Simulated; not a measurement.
GeH$_{5}$O$_{2}$F: nudged elastic band (part 2 of 2)

The same run, continued: GeH$_{5}$O$_{2}$F; RKS PBE0/def2-SVP. It belongs to a series of runs on one base structure; here: band between the two ends.

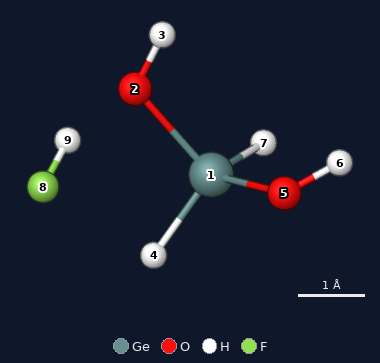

Fig. 1: The structure as given in the input (ball-and-stick view, seen at a tilt; atoms are numbered from 1 in the order of the input). Sticks mark near contacts.

### The last band as extended XYZ, continued
```
9
Properties=species:S:1:pos:R:3:forces:R:3 image=3 energy=-63385.07350
Ge   -0.0724   -0.0484   -0.0074   -0.0670  -0.1468  -0.0072
O     0.0437   -0.0278    1.8123   -0.0484   0.0132  -0.0849
H    -0.7623   -0.2533    2.2884   -0.0575  -0.0395  -0.0734
H     1.3600   -0.0486   -0.5224   -0.0447   0.0075   0.0587
O    -1.0309    1.2826   -0.6768   -0.0187  -0.0680   0.0729
H    -1.8615    0.9513   -1.0357   -0.0091   0.0241   0.0312
H    -0.8819   -1.3293   -0.2751   -0.0245  -0.1528  -0.1051
F     0.9901    2.0652    1.1478    0.1668   0.1845   0.1231
H     0.6481    1.3944    1.7366    0.1031   0.1778  -0.0154
9
Properties=species:S:1:pos:R:3:forces:R:3 image=4 energy=-63384.80259
Ge   -0.0189    0.0712    0.0042   -0.1541  -0.3202   0.0769
O     0.0785   -0.0480    1.8772   -0.1355  -0.0656  -0.1817
H    -0.7490   -0.1995    2.3483   -0.0490  -0.1210  -0.1405
H     1.3989   -0.0314   -0.5555   -0.0903   0.0368   0.1280
O    -1.0339    1.3350   -0.7252    0.0286  -0.0867   0.1625
H    -1.8228    0.9253   -1.1008    0.0428   0.0408   0.0486
H    -0.8533   -1.2054   -0.2084   -0.0915  -0.2465  -0.1713
F     0.8587    1.9069    1.0667    0.1879   0.2441   0.3130
H     0.5747    1.2319    1.7611    0.2611   0.5183  -0.2354
9
Properties=species:S:1:pos:R:3:forces:R:3 image=5 energy=-63384.53930
Ge    0.0311    0.1897   -0.0268    0.0069   0.0151  -0.0084
O     0.1456   -0.0140    1.9499    0.0069   0.0000   0.0165
H    -0.6930   -0.1337    2.4114   -0.0134   0.0236   0.0069
H     1.4126   -0.0515   -0.6310    0.0034   0.0034  -0.0164
O    -1.0790    1.3589   -0.7664   -0.0276  -0.0015   0.0166
H    -1.8581    0.8976   -1.0967    0.0136  -0.0048  -0.0154
H    -0.8271   -1.1168   -0.1264    0.0133   0.0123   0.0009
F     0.8013    1.8143    0.9183    0.0002  -0.0192  -0.0215
H     0.4995    1.0415    1.8353   -0.0035  -0.0289   0.0208
9
Properties=species:S:1:pos:R:3:forces:R:3 image=6 energy=-63385.00119
Ge    0.0315    0.3582   -0.1830    0.0062   0.1151  -0.1067
O     0.3517   -0.1269    2.2143    0.1156  -0.0828   0.1999
H    -0.5489   -0.1920    2.5527    0.0460  -0.0213   0.0939
H     1.3806   -0.0417   -0.7768   -0.0186   0.0156  -0.1121
O    -1.0535    1.3029   -1.2177    0.0081  -0.0089  -0.2731
H    -1.9379    0.9257   -1.1861   -0.0154   0.0082  -0.1182
H    -0.8627   -0.8647    0.1369   -0.0152   0.1737   0.1620
F     0.5398    1.7919    0.7756   -0.1447  -0.0371  -0.0738
H     0.5324    0.8328    2.1518    0.0179  -0.1626   0.2282
9
Properties=species:S:1:pos:R:3:forces:R:3 image=7 energy=-63385.40585
Ge   -0.0921    0.3860   -0.2499   -0.0382   0.0216  -0.0352
O     0.6335   -0.1870    2.3429    0.0950  -0.0214   0.0822
H    -0.2546   -0.3368    2.6871    0.0524  -0.0508   0.0533
H     1.2958   -0.0116   -0.7350   -0.0289   0.0207  -0.0104
O    -0.9890    1.1006   -1.5942    0.0254  -0.0538  -0.1413
H    -1.9256    1.1528   -1.3744    0.0036   0.0601  -0.1092
H    -1.0065   -0.6870    0.3486   -0.0416   0.0838   0.0769
F     0.1119    1.7917    0.8060   -0.1149  -0.0069   0.0165
H     0.6595    0.7775    2.2365    0.0471  -0.0531   0.0671
9
Properties=species:S:1:pos:R:3:forces:R:3 image=8 energy=-63385.52169
Ge   -0.2744    0.3808   -0.2106   -0.0084  -0.0075  -0.0056
O     0.8792   -0.1606    2.2561    0.0005   0.0032  -0.0037
H     0.2178   -0.4990    2.8698   -0.0007  -0.0010   0.0016
H     1.1442   -0.0488   -0.5458    0.0016  -0.0008  -0.0015
O    -0.9159    0.9997   -1.7393    0.0070   0.0046  -0.0102
H    -1.8206    1.3241   -1.6790    0.0013  -0.0028   0.0068
H    -1.2761   -0.5995    0.4091   -0.0014  -0.0016   0.0043
F    -0.2466    1.7936    0.8465   -0.0006   0.0048   0.0081
H     0.7252    0.7958    2.2609    0.0007   0.0009   0.0001
```

This output came from the following input.

### Input file
```yaml
crystal:
  periodic: [false, false, false]
  atoms:
    - { symbol: Ge, position_ang: [-0.152905, -0.126847, -0.106213] }
    - { symbol: O, position_ang: [-0.074888, 0.065503, 1.683879] }
    - { symbol: H, position_ang: [-0.931343, 0.064491, 2.125524] }
    - { symbol: H, position_ang: [1.270902, 0.125128, -0.57325] }
    - { symbol: O, position_ang: [-1.217108, 1.115097, -0.778432] }
    - { symbol: H, position_ang: [-2.116691, 0.81061, -0.934901] }
    - { symbol: H, position_ang: [-0.743638, -1.518469, -0.401453] }
    - { symbol: F, position_ang: [1.481139, 2.081712, 1.601577] }
    - { symbol: H, position_ang: [0.917432, 1.368876, 1.850869] }
basis:
  gaussian: { orbitals: def2-SVP }
hamiltonian:
  xc: pbe0
neb:
  order_check: false
  images: 7
  f_tol: 0.05
  max_iterations: 60
  optimiser: lbfgs
  climbing: true
  final_atoms:
    - { symbol: Ge, position_ang: [-0.27435273, 0.38082393, -0.21057465] }
    - { symbol: O, position_ang: [0.87919845, -0.160564, 2.25605073] }
    - { symbol: H, position_ang: [0.21784461, -0.49898715, 2.86980335] }
    - { symbol: H, position_ang: [1.14417285, -0.04877699, -0.54579561] }
    - { symbol: O, position_ang: [-0.91594348, 0.99969011, -1.7393105] }
    - { symbol: H, position_ang: [-1.82056686, 1.324068, -1.67900627] }
    - { symbol: H, position_ang: [-1.27611021, -0.59954368, 0.40905499] }
    - { symbol: F, position_ang: [-0.24655317, 1.79363623, 0.84649638] }
    - { symbol: H, position_ang: [0.72521053, 0.79575454, 2.26088159] }
  initial_path:
    images:
      - { positions_ang: [[-0.152905, -0.126847, -0.106213], [-0.074888, 0.065503, 1.683879], [-0.931343, 0.064491, 2.125524], [1.270902, 0.125128, -0.57325], [-1.217108, 1.115097, -0.778432], [-2.116691, 0.81061, -0.934901], [-0.743638, -1.518469, -0.401453], [1.481139, 2.081712, 1.601577], [0.917432, 1.368876, 1.850869]] }
      - { positions_ang: [[-0.11272191, -0.09799169, -0.07633182], [-0.0488825, 0.0642872, 1.79590409], [-0.91559496, -0.01042814, 2.21623785], [1.31906289, 0.09711422, -0.55960895], [-1.13119705, 1.18317845, -0.73761833], [-2.0440997, 0.88841712, -0.90595097], [-0.73027303, -1.46723132, -0.41406555], [1.28729817, 2.00019338, 1.34390261], [0.8093081, 1.32856178, 1.80513107]] }
      - { positions_ang: [[-0.07253882, -0.06913638, -0.04645063], [-0.022877, 0.0630714, 1.90792919], [-0.89984691, -0.08534728, 2.3069517], [1.36722377, 0.06910043, -0.5459679], [-1.0452861, 1.25125989, -0.69680467], [-1.9715084, 0.96622424, -0.87700095], [-0.71690807, -1.41599363, -0.4266781], [1.09345733, 1.91867476, 1.08622822], [0.7011842, 1.28824755, 1.75939314]] }
      - { positions_ang: [[-0.03235573, -0.04028107, -0.01656945], [0.00312849, 0.06185561, 2.01995428], [-0.88409887, -0.16026641, 2.39766555], [1.41538466, 0.04108665, -0.53232685], [-0.95937515, 1.31934134, -0.655991], [-1.89891711, 1.04403137, -0.84805092], [-0.7035431, -1.36475595, -0.43929065], [0.8996165, 1.83715614, 0.82855383], [0.5930603, 1.24793333, 1.71365522]] }
      - { positions_ang: [[0.00782736, -0.01142576, 0.01331173], [0.02913399, 0.06063981, 2.13197937], [-0.86835083, -0.23518555, 2.4883794], [1.46354554, 0.01307286, -0.5186858], [-0.87346419, 1.38742278, -0.61517734], [-1.82632581, 1.12183849, -0.81910089], [-0.69017813, -1.31351826, -0.4519032], [0.70577567, 1.75563752, 0.57087944], [0.4849364, 1.20761911, 1.66791729]] }
      - { positions_ang: [[-0.06271767, 0.08663666, -0.04265986], [0.24165011, 0.00533886, 2.16299721], [-0.59680197, -0.30113595, 2.58373539], [1.38370237, -0.0023896, -0.52546326], [-0.88408401, 1.29048962, -0.89621063], [-1.82488607, 1.17239587, -1.03407724], [-0.83666115, -1.13502461, -0.23666365], [0.46769346, 1.7651372, 0.63978367], [0.54500494, 1.10465296, 1.81615836]] }
      - { positions_ang: [[-0.13326269, 0.18469909, -0.09863146], [0.45416622, -0.04996209, 2.19401505], [-0.32525311, -0.36708635, 2.67909137], [1.3038592, -0.01785207, -0.53224071], [-0.89470384, 1.19355645, -1.17724392], [-1.82344633, 1.22295325, -1.24905358], [-0.98314417, -0.95653097, -0.0214241], [0.22961125, 1.77463688, 0.70868791], [0.60507347, 1.00168682, 1.96439944]] }
      - { positions_ang: [[-0.20380771, 0.28276151, -0.15460306], [0.66668234, -0.10526304, 2.22503289], [-0.05370425, -0.43303675, 2.77444736], [1.22401603, -0.03331453, -0.53901816], [-0.90532366, 1.09662328, -1.45827721], [-1.8220066, 1.27351062, -1.46402993], [-1.12962719, -0.77803732, 0.19381544], [-0.00847096, 1.78413655, 0.77759214], [0.665142, 0.89872068, 2.11264052]] }
      - { positions_ang: [[-0.27435273, 0.38082393, -0.21057465], [0.87919845, -0.160564, 2.25605073], [0.21784461, -0.49898715, 2.86980335], [1.14417285, -0.04877699, -0.54579561], [-0.91594348, 0.99969011, -1.7393105], [-1.82056686, 1.324068, -1.67900627], [-1.27611021, -0.59954368, 0.40905499], [-0.24655317, 1.79363623, 0.84649638], [0.72521053, 0.79575454, 2.26088159]] }
```

Command:
```bash
dft run input.yaml --threads 2 --pin off --max-ram 3072MiB --backend cpu --events-out ev --progress --plain --runs-dir out
```

### Key numbers

| quantity | value |
| --- | --- |
| outcome | converged |
| highest image above the start | 0.662 eV |
| highest image above the end | 0.982 eV |
| hardware | 2 threads of Arm Neoverse V2, 24 GiB of memory available, shared host |
| wall time | 9.5 min (CPU time 18 min) |
| peak memory | 0.22 GiB |

### Remarks

Whether the highest image is a saddle point, and of what order, was not checked.
